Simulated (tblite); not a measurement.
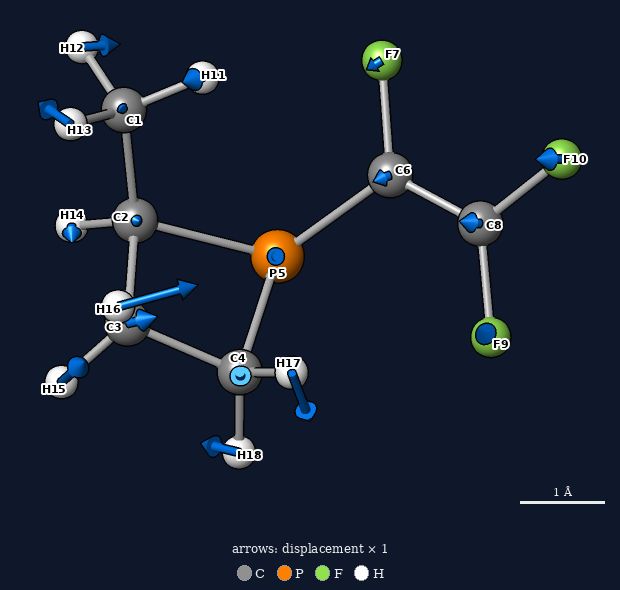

A relaxation of C6H8F3P. The starting structure is drawn; blue arrows show the displacements, at their true length. The two geometries are superimposed by the best rigid fit.

Style: ball-and-stick. Shown face on.

Method: tblite, GFN2-xTB geometry optimisation, gas phase. 

> Which element moves most?

Hydrogen: up to 1.01 Å, against 0.44 Å for carbon.

> Describe the change and its energy.

The largest moves after the best rigid fit, 1.01 Å, are those of H16 and H17. Largest moves by element: H 1.01 Å, C 0.44 Å, F 0.43 Å, P 0.26 Å. Some distances before and after: C2–P5 1.845 → 1.898 Å, C1–H13 1.133 → 1.089 Å, C8–F9 1.371 → 1.329 Å, C4–H17 1.123 → 1.086 Å. Bond angles that change, for instance: C2–P5–C6 116.0° → 98.6°, F9–C8–F10 119.0° → 110.1°, P5–C2–H14 114.2° → 105.3°. Groups turn about C1–C2 by about 40°. After 101 geometry steps the energy has fallen by 83.3 kJ/mol. Cost: 0.74 s on 1 thread of Arm Neoverse V2, on a shared host.
